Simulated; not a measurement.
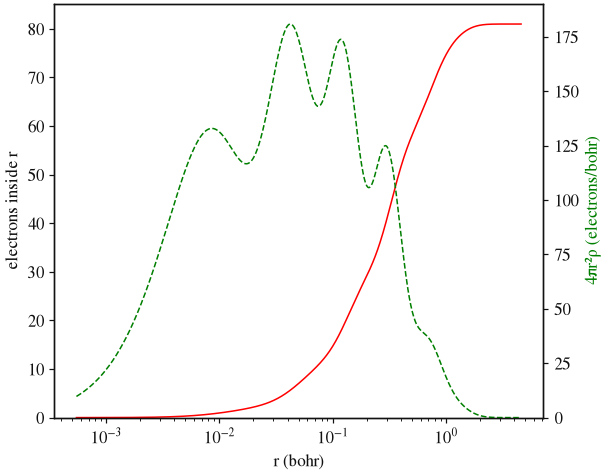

System: the U¹¹⁺ ion, configuration [Xe] 4f14 5d10 6s2 6p1 (high spin). All numbers are computed, not measured: scalar-relativistic Kohn-Sham, PBE, spin-polarised, spherical densities, finite nucleus (the in-house radial solver).

The plot shows the number of electrons inside radius r (solid) and the radial density 4πr²ρ (dashed).

> Describe it and give its main numbers.

The count levels off at 81 electrons. Half of them lie within 0.298 bohr, 90 % within 0.918 bohr and 99 % within 1.67 bohr. The radial density has minima at 0.0173, 0.0749 and 0.209 bohr, where the count stands at 1.8, 10.9 and 30.1; these part the shells that the density resolves.

Timing: the run behind this took 0.48 s of wall time on one thread (processor not recorded).
